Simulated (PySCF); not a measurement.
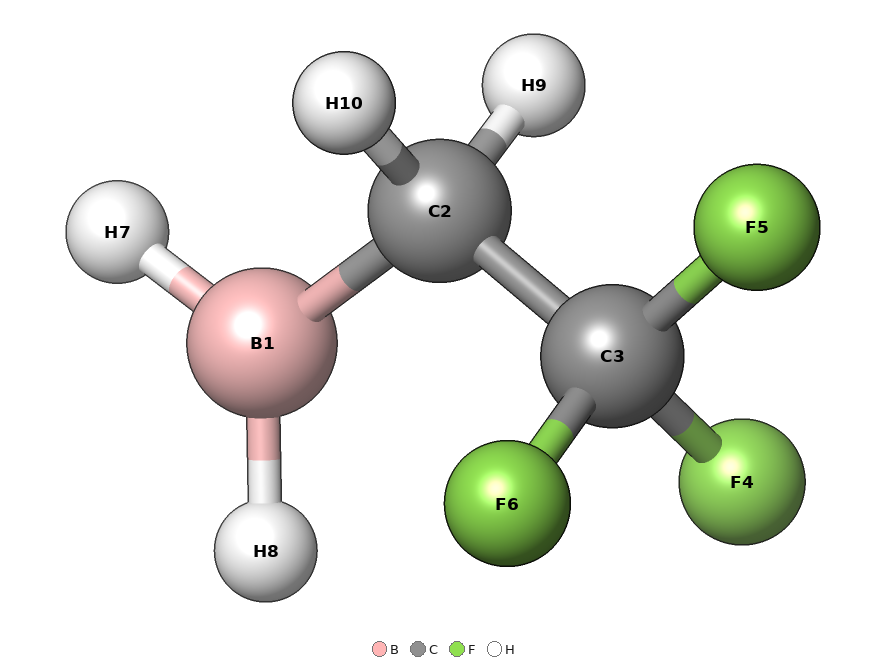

The computed structure is the end point of a PBE0-D3(BJ)/def2-SVP optimisation. No frequency run is at hand to confirm it as a minimum. Method: delta-SCF UKS SCAN, pcX-2 on the ionised atom, pcseg-1 elsewhere, non-relativistic (PySCF 2.14.0).

Give the core-electron binding energies (to vacuum) of B1 1s, C2 1s, C3 1s, F4 1s.

| atom | level | binding energy (eV) |
| --- | --- | --- |
| B1 | 1s | 197.2 |
| C2 | 1s | 291.5 |
| C3 | 1s | 298.2 |
| F4 | 1s | 693.3 |

The PySCF run behind this (10 atoms in its input) took 36 s of wall time on one thread of Arm Neoverse N1, with a peak memory of 0.51 GiB. The host was shared with other jobs, which can slow a run.
